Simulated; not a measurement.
# WO3 (triplet): energies up the ladder

Aim: energies up the ladder, for WO3 (triplet), with the cost of each level. Spin multiplicity 3.

Method: the levels named in each step.

## 1. The structure to begin with

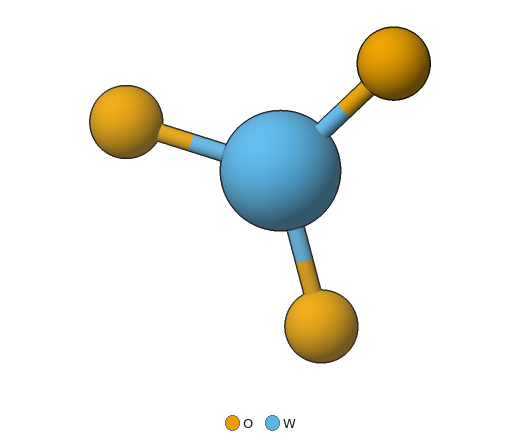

The starting structure, seen from a chosen angle (oxygen amber, tungsten blue).

As a file:

```xyz
4

O    -0.1879    1.7073   -0.0244
W     0.0000    0.0000   -0.0001
O     1.5726   -0.6911    0.0043
O    -1.3847   -1.0163    0.0202
```

## 2. A rough first relaxation, PBE-D4/def2-SVPD

input.yaml

```yaml
crystal:
  periodic: [false, false, false]
  atoms:
    - { symbol: O, position_ang: [-0.1879, 1.70727, -0.02439] }
    - { symbol: W, position_ang: [1.0e-05, 1.0e-05, -9.0e-05] }
    - { symbol: O, position_ang: [1.57261, -0.69107, 0.00432] }
    - { symbol: O, position_ang: [-1.38473, -1.01627, 0.02018] }
magnetization:
  spin_polarized: true
  initial_magnetization: 2
basis:
  gaussian: { orbitals: def2-SVPD }
hamiltonian:
  xc: pbe
  dispersion: d4
relax:
  f_tol: 0.03
  max_steps: 200
```

Launch:

```bash
> dft run input.yaml --threads 4 --pin off --max-ram 10240MiB --backend cpu --events-out ev --progress --plain --runs-dir out
```

Output, shortened:

```text
Warning: RAYON_NUM_THREADS=4 ignored (pool sized by the plan → 4); use --threads N
[...]
Functional definition: PBE
[...]
871 factors; their error is unknown
[...]
mean field -7957.80234880 eV, -292.4438423264 hartree, gradient 1.9e-10 eV, S^2 2.004944; 7 other end points of the search recorded, 0 dependent functions left out
[...]
reference -7957.80239397 eV, -292.4438439861 hartree; 20, 18 occupied and 84, 86 virtual orbitals, 871 factors
relax step   1: F+E_penalty+E_count = -7957.88803073 eV  Δ(F+E_penalty+E_count) = +0.000e0 eV  max|allowed force component| = 2.727e0 eV/Å  Δτ_max = 0.0000 Å  (717 SCF iters, accepted)
[...]
relax step   7: F+E_penalty+E_count = -7958.26295089 eV  Δ(F+E_penalty+E_count) = -3.022e-3 eV  max|allowed force component| = 9.016e-2 eV/Å  Δτ_max = 0.0195 Å  (114 SCF iters, accepted)
[...]
relax step   8: F+E_penalty+E_count = -7958.26323734 eV  Δ(F+E_penalty+E_count) = -2.864e-4 eV  max|allowed force component| = 3.652e-3 eV/Å  Δτ_max = 0.0070 Å  (105 SCF iters, accepted)
871 factors; their error is unknown
[...]
mean field -7958.17819657 eV, -292.4576544770 hartree, gradient 2.7e-5 eV, S^2 2.008498; 8 other end points of the search recorded, 0 dependent functions left out
[...]
reference -7958.17824272 eV, -292.4576561732 hartree; 20, 18 occupied and 84, 86 virtual orbitals, 871 factors
Total energy: -7958.26328350 eV, -292.4607813639 hartree
Atom 0 at    -0.186116     1.694812     0.109324 Å, force    -0.001047     0.002799     0.000367 eV/Å
Atom 1 at     0.000270    -0.004255    -0.384075 Å, force    -0.003652    -0.003399     0.000635 eV/Å
Atom 2 at     1.559917    -0.683631     0.136699 Å, force     0.001615    -0.001575     0.000213 eV/Å
Atom 3 at    -1.374082    -1.006985     0.138072 Å, force     0.003084     0.002175    -0.001215 eV/Å
Dipole moment:    -0.000070    -0.004900    -0.413474 e Å
```

Run time: 2.3 min. Hardware: 4 threads of Arm Neoverse N1, shared host; peak memory 0.27 GiB.

Step by step:

| step | energy from step 1 (eV) | largest force component (eV/Å) |
| --- | --- | --- |
| 1 | 0.0000 | 2.7272 |
| 2 | -0.2314 | 0.3462 |
| 3 | -0.2361 | 0.1400 |
| 4 | -0.2990 | 0.6073 |
| 5 | -0.3566 | 0.4806 |
| 6 | -0.3719 | 0.3533 |
| 7 | -0.3749 | 0.0902 |
| 8 | -0.3752 | 0.0037 |

Step 1 is the start.

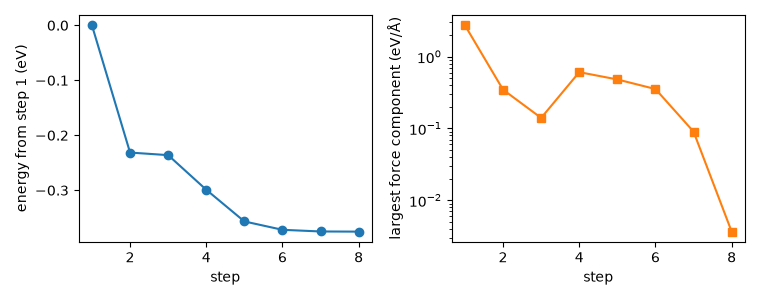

Energy and largest force along the relaxation.

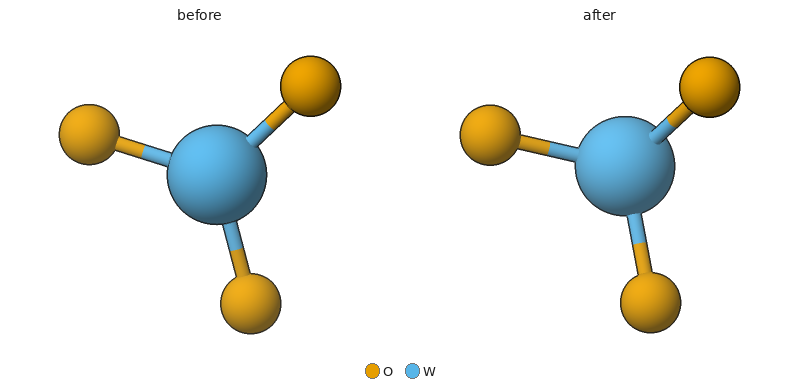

Before and after, at one scale.

Before: Bond lengths: O1–W2 1.718 Å, W2–O3 1.718 Å, W2–O4 1.718 Å. Angles: O1–W2–O3 120.0°, O1–W2–O4 120.0°, O3–W2–O4 120.0°.

After: Bond lengths: O1–W2 1.779 Å, W2–O3 1.779 Å, W2–O4 1.780 Å. Angles: O1–W2–O3 112.0°, O1–W2–O4 112.1°, O3–W2–O4 112.1°.

## 3. Relaxation, PBE0-D4/def2-TZVPPD

input.yaml

```yaml
crystal:
  periodic: [false, false, false]
  atoms:
    - { symbol: O, position_ang: [-0.18611553, 1.69481162, 0.10932396] }
    - { symbol: W, position_ang: [0.00026993, -0.0042552, -0.38407544] }
    - { symbol: O, position_ang: [1.5599175, -0.68363145, 0.13669913] }
    - { symbol: O, position_ang: [-1.3740819, -1.00698496, 0.13807235] }
magnetization:
  spin_polarized: true
  initial_magnetization: 2
basis:
  gaussian: { orbitals: def2-TZVPPD.json }
hamiltonian:
  xc: pbe0
  dispersion: d4
relax:
  f_tol: 0.002
  max_steps: 150
```

Launch:

```bash
> dft run input.yaml --threads 4 --pin off --max-ram 10240MiB --backend cpu --events-out ev --progress --plain --runs-dir out
```

Output, shortened:

```text
Warning: RAYON_NUM_THREADS=4 ignored (pool sized by the plan → 4); use --threads N
[...]
Functional definition: PBE0
[...]
979 factors; their error is unknown
[...]
mean field -7962.92395143 eV, -292.6320577513 hartree, gradient 8.0e-6 eV, S^2 2.041054; 6 other end points of the search recorded, 0 dependent functions left out
[...]
reference -7962.92399608 eV, -292.6320593924 hartree; 20, 18 occupied and 159, 161 virtual orbitals, 979 factors
relax step   1: F+E_penalty+E_count = -7962.99542183 eV  Δ(F+E_penalty+E_count) = +0.000e0 eV  max|allowed force component| = 3.067e0 eV/Å  Δτ_max = 0.0000 Å  (451 SCF iters, accepted)
[...]
relax step   4: F+E_penalty+E_count = -7963.14740818 eV  Δ(F+E_penalty+E_count) = -2.867e-3 eV  max|allowed force component| = 7.722e-1 eV/Å  Δτ_max = 0.0051 Å  (87 SCF iters, accepted)
[...]
relax step  12: F+E_penalty+E_count = -7963.30777239 eV  Δ(F+E_penalty+E_count) = -8.295e-7 eV  max|allowed force component| = 9.902e-4 eV/Å  Δτ_max = 0.0005 Å  (74 SCF iters, accepted)
979 factors; their error is unknown
[...]
mean field -7963.23644812 eV, -292.6435417931 hartree, gradient 4.6e-6 eV, S^2 2.009357; 5 other end points of the search recorded, 0 dependent functions left out
[...]
reference -7963.23649202 eV, -292.6435434060 hartree; 20, 18 occupied and 159, 161 virtual orbitals, 979 factors
Total energy: -7963.30781628 eV, -292.6461645246 hartree
Atom 0 at    -0.121858     1.674207     0.073525 Å, force    -0.000128    -0.000526    -0.000108 eV/Å
Atom 1 at     0.027710     0.016854    -0.290247 Å, force     0.000635     0.000990    -0.000075 eV/Å
Atom 2 at     1.559974    -0.616104     0.100939 Å, force    -0.000124    -0.000161     0.000002 eV/Å
Atom 3 at    -1.465836    -1.075016     0.115803 Å, force    -0.000383    -0.000304     0.000181 eV/Å
Dipole moment:    -0.264971    -0.198699    -0.343205 e Å
```

Wall time 3.4 min (4 threads of Arm Neoverse N1, shared host); peak memory 0.64 GiB.

Step by step:

```
step  E - E(step 1) (eV)  largest force component (eV/Å)
   1              0.0000                          3.0671
   2             -0.1415                          0.6330
   3             -0.1491                          0.3004
   4             -0.1520                          0.7722
   5             -0.1691                          1.7443
   6             -0.2304                          2.0030
   7              1.5219                         17.7300
   8             -0.2961                          0.7332
   9             -0.3106                          0.4216
  10             -0.3123                          0.0510
  11             -0.3124                          0.0041
  12             -0.3124                          0.0010
```

Step 1 is the start. Step 7 was tried and not accepted.

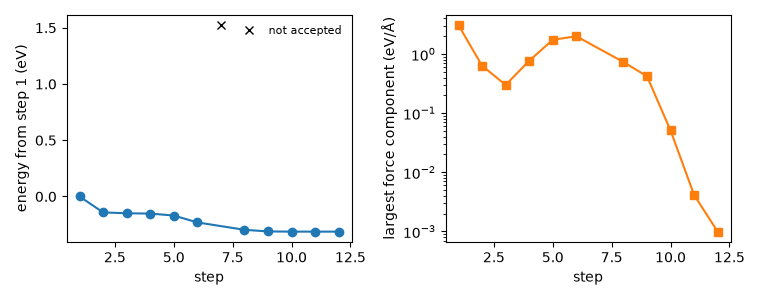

Energy and largest force along the relaxation.

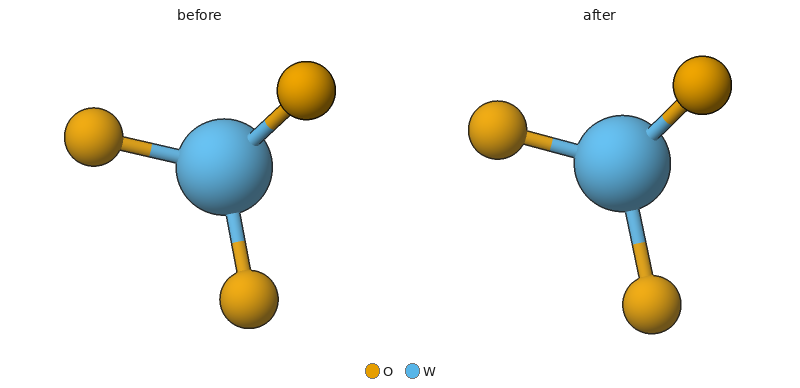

The structure before (left) and after (right) the relaxation, drawn at the same scale.

Before: Bond lengths: O1–W2 1.779 Å, W2–O3 1.779 Å, W2–O4 1.780 Å. Angles: O1–W2–O3 112.0°, O1–W2–O4 112.1°, O3–W2–O4 112.1°.

After: Bond lengths: O1–W2 1.703 Å, W2–O3 1.703 Å, W2–O4 1.894 Å. Angles: O1–W2–O3 113.0°, O1–W2–O4 116.5°, O3–W2–O4 116.5°.

## 4. Frequencies, PBE0-D4/def2-TZVPPD

input.yaml

```yaml
crystal:
  periodic: [false, false, false]
  atoms:
    - { symbol: O, position_ang: [-0.12185761, 1.67420709, 0.07352482] }
    - { symbol: W, position_ang: [0.02771008, 0.01685352, -0.29024683] }
    - { symbol: O, position_ang: [1.55997377, -0.61610418, 0.10093934] }
    - { symbol: O, position_ang: [-1.46583625, -1.07501642, 0.11580266] }
magnetization:
  spin_polarized: true
  initial_magnetization: 2
basis:
  gaussian: { orbitals: def2-TZVPPD.json }
hamiltonian:
  xc: pbe0
  dispersion: d4
phonons: {}
```

Launch:

```bash
> dft run input.yaml --threads 4 --pin off --max-ram 10240MiB --backend cpu --events-out ev --progress --plain --runs-dir out
```

Output, shortened:

```text
Warning: RAYON_NUM_THREADS=4 ignored (pool sized by the plan → 4); use --threads N
[...]
Functional definition: PBE0
[...]
979 factors; their error is unknown
[...]
mean field -7963.23642937 eV, -292.6435411040 hartree, gradient 3.0e-6 eV, S^2 2.009357; 4 other end points of the search recorded, 0 dependent functions left out
[...]
reference -7963.23647327 eV, -292.6435427170 hartree; 20, 18 occupied and 159, 161 virtual orbitals, 979 factors
[...]
979 factors; their error is unknown
mean field -7963.23641714 eV, -292.6435406546 hartree, gradient 2.5e-6 eV, S^2 2.009356; 0 other end points of the search recorded, 0 dependent functions left out
[...]
reference -7963.23646104 eV, -292.6435422676 hartree; 20, 18 occupied and 159, 161 virtual orbitals, 979 factors
[...]
979 factors; their error is unknown
[...]
reference -7963.23647085 eV, -292.6435426282 hartree; 20, 18 occupied and 159, 161 virtual orbitals, 979 factors
[...]
979 factors; their error is unknown
mean field -7963.23642196 eV, -292.6435408314 hartree, gradient 2.9e-6 eV, S^2 2.009365; 0 other end points of the search recorded, 0 dependent functions left out
[...]
reference -7963.23646584 eV, -292.6435424441 hartree; 20, 18 occupied and 159, 161 virtual orbitals, 979 factors
Total energy: -7963.30779754 eV, -292.6461638355 hartree
Atom 0 at    -0.121858     1.674207     0.073525 Å, force    -0.000321    -0.000400    -0.000077 eV/Å
Atom 1 at     0.027710     0.016854    -0.290247 Å, force     0.000809     0.001075    -0.000196 eV/Å
Atom 2 at     1.559974    -0.616104     0.100939 Å, force    -0.000115    -0.000370     0.000028 eV/Å
Atom 3 at    -1.465836    -1.075016     0.115803 Å, force    -0.000373    -0.000304     0.000246 eV/Å
Dipole moment:    -0.264971    -0.198699    -0.343205 e Å
Vibrations: 131.83 207.88 308.96 647.23 980.33 1036.22 cm⁻¹, zero-point energy 0.205346 eV
```

Run time: 2 min. Hardware: 4 threads of Arm Neoverse N1, shared host; peak memory 0.63 GiB.

Harmonic frequencies (cm⁻¹; negative: imaginary): 132, 208, 309, 647, 980, 1036.

## 5. Single point, PBE-D4/def2-TZVPPD

input.yaml, as its differences from that of step 4:

```diff
@@ -13,4 +13,3 @@
 hamiltonian:
-  xc: pbe0
+  xc: pbe
   dispersion: d4
-phonons: {}
```

Launch:

```bash
> dft run input.yaml --threads 4 --pin off --max-ram 10240MiB --backend cpu --events-out ev --progress --plain --runs-dir out
```

Output:

```text
Warning: RAYON_NUM_THREADS=4 ignored (pool sized by the plan → 4); use --threads N
Engine: dft, aarch64-unknown-linux-gnu
Functional definition: PBE
  parameter kappa = 0.804
  parameter beta = 0.06672455060314922
  exchange = pbe_x(kappa = kappa, mu = beta*pi^2/3)
  correlation = pbe_c(beta = beta)
898 factors; their error is unknown
mean field evaluation 1: about -7946.7201 eV, gradient 7.5e1 eV
mean field evaluation 2: about -7619.1279 eV, gradient 2.5e2 eV
mean field evaluation 4: about -7941.9700 eV, gradient 7.5e1 eV
mean field evaluation 8: about -7965.6668 eV, gradient 2.4e-2 eV
mean field evaluation 16: about -7965.6587 eV, gradient 2.0e-5 eV
mean field evaluation 32: about -7965.3551 eV, gradient 6.4e0 eV
mean field evaluation 64: about -7965.3589 eV, gradient 7.1e-1 eV
mean field -7965.65873063 eV, -292.7325590333 hartree, gradient 8.9e-6 eV, S^2 2.006266; 10 other end points of the search recorded, 0 dependent functions left out
reference -7965.65878873 eV, -292.7325611685 hartree; 20, 18 occupied and 159, 161 virtual orbitals, 898 factors
Total energy: -7965.74355989 eV, -292.7356764511 hartree
```

Wall time 16 s (4 threads of Arm Neoverse N1, shared host); peak memory 0.45 GiB.

(Continued in part 2 of 2.)
